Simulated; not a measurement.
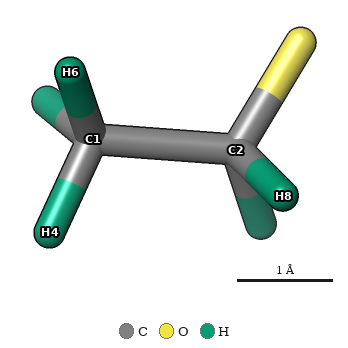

The input geometry (stick view, seen at a tilt; atoms are numbered from 1 in the order of the input). Bond lengths as drawn: C–C 1.53 Å, C–H 1.11 to 1.13 Å and C–O 1.34 Å.

Nudged elastic band of C$_{2}$H$_{5}$O

The run: nudged elastic band of C$_{2}$H$_{5}$O, multiplicity 2. Method and program: UKS PBE/def2-SVP.

One setting was made poor on purpose. It belongs to a series of runs on one base structure; here: band between the two ends. Figures and captions count atoms from 1; the log counts them from 0 in places.

## The input
```yaml
crystal:
  periodic: [false, false, false]
  atoms:
    - { symbol: C, position_ang: [-0.452096, 0.600664, -0.266893] }
    - { symbol: C, position_ang: [0.417354, -0.549833, 0.245009] }
    - { symbol: O, position_ang: [1.693173, -0.270341, 0.565985] }
    - { symbol: H, position_ang: [-1.48158, 0.258661, -0.499457] }
    - { symbol: H, position_ang: [-0.012356, 1.036962, -1.186359] }
    - { symbol: H, position_ang: [-0.513993, 1.405272, 0.493304] }
    - { symbol: H, position_ang: [0.416256, -1.418127, -0.484226] }
    - { symbol: H, position_ang: [-0.066759, -1.063258, 1.132637] }
magnetization:
  spin_polarized: true
  initial_magnetization: 1
basis:
  gaussian: { orbitals: def2-SVP }
hamiltonian:
  xc: pbe
neb:
  order_check: false
  images: 2
  f_tol: 0.05
  max_iterations: 60
  initial_path: idpp
  climbing: false
  final_atoms:
    - { symbol: C, position_ang: [-0.45315273, 0.59583429, -0.27623849] }
    - { symbol: C, position_ang: [0.41840507, -0.54526867, 0.25253364] }
    - { symbol: O, position_ang: [1.58924503, -0.77326022, -0.36884011] }
    - { symbol: H, position_ang: [-0.71609226, 0.41987174, -1.33884206] }
    - { symbol: H, position_ang: [0.09462121, 1.55806767, -0.21831018] }
    - { symbol: H, position_ang: [-1.39254584, 0.69193789, 0.30654952] }
    - { symbol: H, position_ang: [-0.15994518, -1.52072069, 0.28086997] }
    - { symbol: H, position_ang: [0.61946369, -0.426462, 1.36227771] }
```

Run as:
```bash
dft run input.yaml --threads 1 --pin off --max-ram 2048MiB --backend cpu --events-out ev --progress --plain --runs-dir out
```

## Output
```
Engine: dft, aarch64-unknown-linux-gnu
Functional definition: PBE
  parameter kappa = 0.804
  parameter beta = 0.06672455060314922
  exchange = pbe_x(kappa = kappa, mu = beta*pi^2/3)
  correlation = pbe_c(beta = beta)
749 factors; their error is unknown
mean field evaluation 1: about -4185.7705 eV, gradient 3.6e1 eV
mean field evaluation 2: about -4177.2351 eV, gradient 5.2e1 eV
mean field evaluation 4: about -4192.1181 eV, gradient 3.6e0 eV
mean field evaluation 8: about -4192.1741 eV, gradient 2.0e-1 eV
mean field evaluation 16: about -4192.1412 eV, gradient 1.6e-4 eV
mean field evaluation 32: about -4191.9162 eV, gradient 4.2e0 eV
mean field -4192.14121994 eV, -154.0583482974 hartree, gradient 2.4e-6 eV, S^2 0.752352; 3 other end points of the search recorded, 0 dependent functions left out
the calculation of the forces begins
reference -4192.14124446 eV, -154.0583491986 hartree; 13, 12 occupied and 54, 55 virtual orbitals, 749 factors
749 factors; their error is unknown
mean field evaluation 64: about -4192.1412 eV, gradient 1.3e-5 eV
mean field -4192.14121893 eV, -154.0583482602 hartree, gradient 1.3e-5 eV, S^2 0.752354; 3 other end points of the search recorded, 0 dependent functions left out
the calculation of the forces begins
reference -4192.14124354 eV, -154.0583491647 hartree; 13, 12 occupied and 54, 55 virtual orbitals, 749 factors
NEB end point (image 0): max|allowed force component| = 7.595e-3 eV/Å (the criterion of neb.relax_end_points is 1.000e-2)
NEB end point (image 3): max|allowed force component| = 7.048e-3 eV/Å (the criterion of neb.relax_end_points is 1.000e-2)
749 factors; their error is unknown
mean field evaluation 96: about -4191.3810 eV, gradient 6.1e0 eV
mean field -4192.01541798 eV, -154.0537251606 hartree, gradient 2.4e-5 eV, S^2 0.752407; 3 other end points of the search recorded, 0 dependent functions left out
the calculation of the forces begins
reference -4192.01544211 eV, -154.0537260475 hartree; 13, 12 occupied and 54, 55 virtual orbitals, 749 factors
749 factors; their error is unknown
mean field evaluation 128: about -4191.8880 eV, gradient 6.5e-1 eV
mean field -4192.01525553 eV, -154.0537191908 hartree, gradient 2.5e-5 eV, S^2 0.752407; 3 other end points of the search recorded, 0 dependent functions left out
the calculation of the forces begins
reference -4192.01527961 eV, -154.0537200756 hartree; 13, 12 occupied and 54, 55 virtual orbitals, 749 factors
NEB iter   1: max|band force component| = 1.044e0 eV/Å  barrier→ = 0.1260 eV  barrier← = 0.1260 eV  Δτ_max = 0.0403 Å  (288 SCF iters)
these checks for a lower state are left out or cut short: starts, cluster_reference, orbital_swaps, neighbouring_geometries, increment
749 factors; their error is unknown
mean field -4192.05827044 eV, -154.0552999595 hartree, gradient 1.8e-5 eV, S^2 0.752434; 0 other end points of the search recorded, 0 dependent functions left out
the calculation of the forces begins
reference -4192.05829453 eV, -154.0553008446 hartree; 13, 12 occupied and 54, 55 virtual orbitals, 749 factors
these checks for a lower state are left out or cut short: starts, cluster_reference, orbital_swaps, neighbouring_geometries, increment
749 factors; their error is unknown
mean field -4192.05816078 eV, -154.0552959296 hartree, gradient 1.8e-5 eV, S^2 0.752433; 0 other end points of the search recorded, 0 dependent functions left out
the calculation of the forces begins
reference -4192.05818480 eV, -154.0552968122 hartree; 13, 12 occupied and 54, 55 virtual orbitals, 749 factors
NEB iter   2: max|band force component| = 5.287e-1 eV/Å  barrier→ = 0.0831 eV  barrier← = 0.0831 eV  Δτ_max = 0.0195 Å  (71 SCF iters)
these checks for a lower state are left out or cut short: starts, cluster_reference, orbital_swaps, neighbouring_geometries, increment
749 factors; their error is unknown
mean field evaluation 160: about -4192.0680 eV, gradient 2.1e-5 eV
mean field -4192.06796002 eV, -154.0556560452 hartree, gradient 1.4e-5 eV, S^2 0.752442; 0 other end points of the search recorded, 0 dependent functions left out
the calculation of the forces begins
reference -4192.06798413 eV, -154.0556569311 hartree; 13, 12 occupied and 54, 55 virtual orbitals, 749 factors
these checks for a lower state are left out or cut short: starts, cluster_reference, orbital_swaps, neighbouring_geometries, increment
749 factors; their error is unknown
mean field -4192.06788994 eV, -154.0556534696 hartree, gradient 1.6e-5 eV, S^2 0.752441; 0 other end points of the search recorded, 0 dependent functions left out
the calculation of the forces begins
reference -4192.06791399 eV, -154.0556543535 hartree; 13, 12 occupied and 54, 55 virtual orbitals, 749 factors
NEB iter   3: max|band force component| = 6.910e-2 eV/Å  barrier→ = 0.0733 eV  barrier← = 0.0733 eV  Δτ_max = 0.0062 Å  (74 SCF iters)
these checks for a lower state are left out or cut short: starts, cluster_reference, orbital_swaps, neighbouring_geometries, increment
749 factors; their error is unknown
mean field -4192.06824189 eV, -154.0556664037 hartree, gradient 1.7e-5 eV, S^2 0.752444; 0 other end points of the search recorded, 0 dependent functions left out
the calculation of the forces begins
reference -4192.06826597 eV, -154.0556672884 hartree; 13, 12 occupied and 54, 55 virtual orbitals, 749 factors
these checks for a lower state are left out or cut short: starts, cluster_reference, orbital_swaps, neighbouring_geometries, increment
749 factors; their error is unknown
mean field -4192.06818013 eV, -154.0556641339 hartree, gradient 1.9e-5 eV, S^2 0.752443; 0 other end points of the search recorded, 0 dependent functions left out
the calculation of the forces begins
reference -4192.06820414 eV, -154.0556650163 hartree; 13, 12 occupied and 54, 55 virtual orbitals, 749 factors
749 factors; their error is unknown
mean field evaluation 192: about -4192.1011 eV, gradient 1.5e-1 eV
mean field evaluation 224: about -4191.7883 eV, gradient 1.5e0 eV
mean field -4192.06824189 eV, -154.0556664037 hartree, gradient 1.7e-5 eV, S^2 0.752444; 4 other end points of the search recorded, 0 dependent functions left out
the calculation of the forces begins
reference -4192.06826597 eV, -154.0556672884 hartree; 13, 12 occupied and 54, 55 virtual orbitals, 749 factors
749 factors; their error is unknown
mean field evaluation 256: about -4191.7138 eV, gradient 1.6e-1 eV
mean field -4192.06818013 eV, -154.0556641339 hartree, gradient 1.9e-5 eV, S^2 0.752443; 4 other end points of the search recorded, 0 dependent functions left out
the calculation of the forces begins
reference -4192.06820414 eV, -154.0556650163 hartree; 13, 12 occupied and 54, 55 virtual orbitals, 749 factors
NEB iter   4: max|band force component| = 2.174e-2 eV/Å  barrier→ = 0.0730 eV  barrier← = 0.0730 eV  Δτ_max = 0.0000 Å  (205 SCF iters)
```

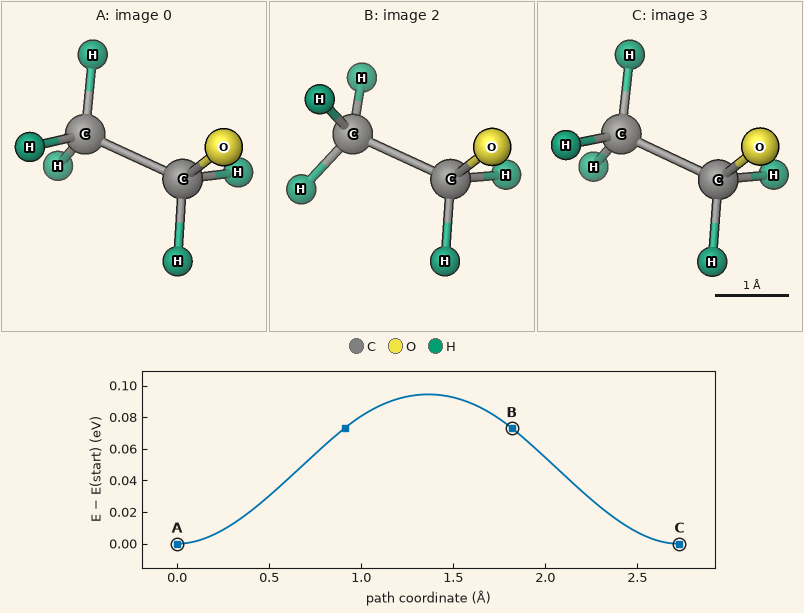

Images of the last band (counted from 0; ball-and-stick, seen at a tilt) above the energy along the path; the line is a cubic interpolation that uses the forces. The highest image is number 2, 0.073 eV above the start and 0.073 eV above the end; start and end have the same energy. The path is 2.73 Å long. The band converged in 4 iterations.

```
Total energy: -4192.06820414 eV, -154.0556650163 hartree
Atom 0 at    -0.459171     0.607499    -0.255487 Å, force     0.001687     0.000086     0.001431 eV/Å
Atom 1 at     0.418045    -0.559997     0.229537 Å, force     0.010305    -0.012130    -0.022511 eV/Å
Atom 2 at     1.684035    -0.622194    -0.216238 Å, force    -0.017479    -0.018650    -0.018258 eV/Å
Atom 3 at    -1.133102     0.303582    -1.081587 Å, force     0.022456     0.010970    -0.032698 eV/Å
Atom 4 at     0.204996     1.409215    -0.633458 Å, force     0.001336     0.028327     0.030873 eV/Å
Atom 5 at    -1.087961     1.024025     0.556953 Å, force    -0.035006    -0.020906    -0.006826 eV/Å
Atom 6 at    -0.078012    -1.560483     0.037832 Å, force    -0.020324    -0.006176     0.039461 eV/Å
Atom 7 at     0.451169    -0.601647     1.362448 Å, force     0.037025     0.018479     0.008528 eV/Å
Dipole moment:    -0.402233    -0.002480     0.158683 e Å
this run last wrote the band of iteration 4 to [file]
```

## The last band as extended XYZ (Å, eV, eV/Å)
```
8
Properties=species:S:1:pos:R:3:forces:R:3 image=0 energy=-4192.14122
C    -0.4521    0.6007   -0.2669   -0.0030  -0.0008  -0.0008
C     0.4174   -0.5498    0.2450   -0.0021   0.0076  -0.0018
O     1.6932   -0.2703    0.5660   -0.0015  -0.0015  -0.0004
H    -1.4816    0.2587   -0.4995    0.0019   0.0005   0.0005
H    -0.0124    1.0370   -1.1864    0.0006   0.0006   0.0015
H    -0.5140    1.4053    0.4933    0.0012   0.0001  -0.0010
H     0.4163   -1.4181   -0.4842    0.0019  -0.0035   0.0000
H    -0.0668   -1.0633    1.1326    0.0010  -0.0030   0.0021
8
Properties=species:S:1:pos:R:3:forces:R:3 image=1 energy=-4192.06824
C    -0.4597    0.6059   -0.2582    0.0009  -0.0010  -0.0014
C     0.4205   -0.5525    0.2428    0.0181   0.0095   0.0162
O     1.7538   -0.4147    0.1491   -0.0084   0.0089   0.0302
H    -1.3493    0.2458   -0.8131   -0.0279   0.0002   0.0306
H     0.1472    1.2371   -0.9364   -0.0119  -0.0112  -0.0386
H    -0.8174    1.2442    0.5747    0.0289   0.0293   0.0000
H     0.1412   -1.5264   -0.2671    0.0289  -0.0028  -0.0295
H     0.1637   -0.8395    1.3083   -0.0287  -0.0330  -0.0075
8
Properties=species:S:1:pos:R:3:forces:R:3 image=2 energy=-4192.06818
C    -0.4592    0.6075   -0.2555    0.0017   0.0001   0.0014
C     0.4180   -0.5600    0.2295    0.0103  -0.0121  -0.0225
O     1.6840   -0.6222   -0.2162   -0.0175  -0.0186  -0.0183
H    -1.1331    0.3036   -1.0816    0.0225   0.0110  -0.0327
H     0.2050    1.4092   -0.6335    0.0013   0.0283   0.0309
H    -1.0880    1.0240    0.5570   -0.0350  -0.0209  -0.0068
H    -0.0780   -1.5605    0.0378   -0.0203  -0.0062   0.0395
H     0.4512   -0.6016    1.3624    0.0370   0.0185   0.0085
8
Properties=species:S:1:pos:R:3:forces:R:3 image=3 energy=-4192.14122
C    -0.4490    0.6105   -0.2497   -0.0060   0.0016   0.0041
C     0.4146   -0.5588    0.2279    0.0012  -0.0061   0.0005
O     1.5099   -0.8585   -0.4928   -0.0023   0.0017   0.0025
H    -0.8187    0.4222   -1.2779    0.0001   0.0012   0.0026
H     0.1458    1.5459   -0.2703   -0.0015  -0.0024   0.0003
H    -1.3239    0.7662    0.4148    0.0059   0.0002  -0.0070
H    -0.2031   -1.5040    0.3376    0.0028   0.0050   0.0009
H     0.7245   -0.4235    1.3104   -0.0002  -0.0012  -0.0038
```

## Summary

| quantity | value |
| --- | --- |
| outcome | converged |
| highest image above the start | 0.073 eV |
| highest image above the end | 0.073 eV |
| hardware | 1 thread of Arm Neoverse V1, 24 GiB of memory available, shared host |
| wall time | 37 s |
| peak memory | 0.13 GiB |

A deliberately poor setting: few images. Whether the highest image is a saddle point, and of what order, was not checked.
